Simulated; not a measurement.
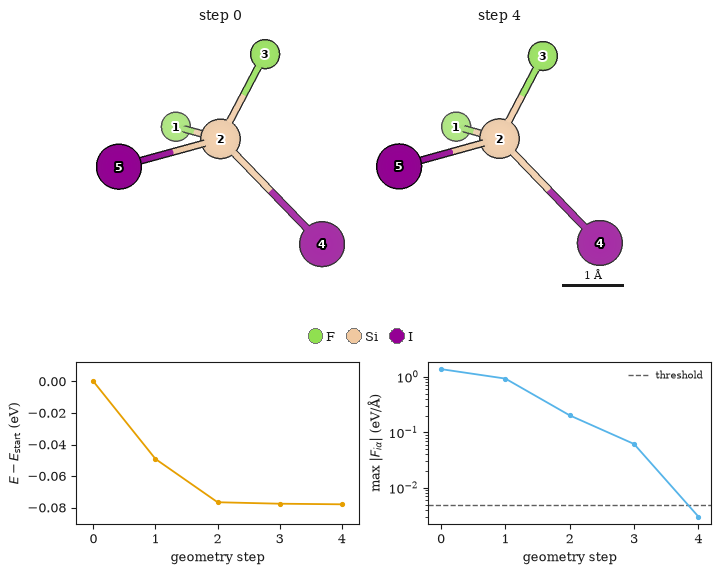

First and last geometry of a relaxation of SiI2F2, with the history of the run. A ball-and-stick model, seen at a tilt.

The start comes from PBE-D4/def2-SVP.

Level of theory: RKS PBE0-D4/def2-TZVP. (force threshold 0.005 eV/Å; at most 150 steps)

> What do the curves and the structures tell?

It converged. Over 4 geometry steps the energy falls by 0.078 eV. The largest force component goes from 1.4 to 0.003 eV/Å. The largest moves after the best rigid fit, 0.041 Å, are those of F1 and F3. Largest moves by element: F 0.041 Å, I 0.029 Å, Si 0.006 Å. Some distances before and after: F1–Si2 1.622 → 1.578 Å, Si2–I4 2.425 → 2.400 Å.

Run time: a run of the PBE0-D4/def2-TZVP relaxation behind this (5 atoms in its input) needed 22 s on 4 threads of Arm Neoverse V1. The host was shared with other jobs. The program was a development build.
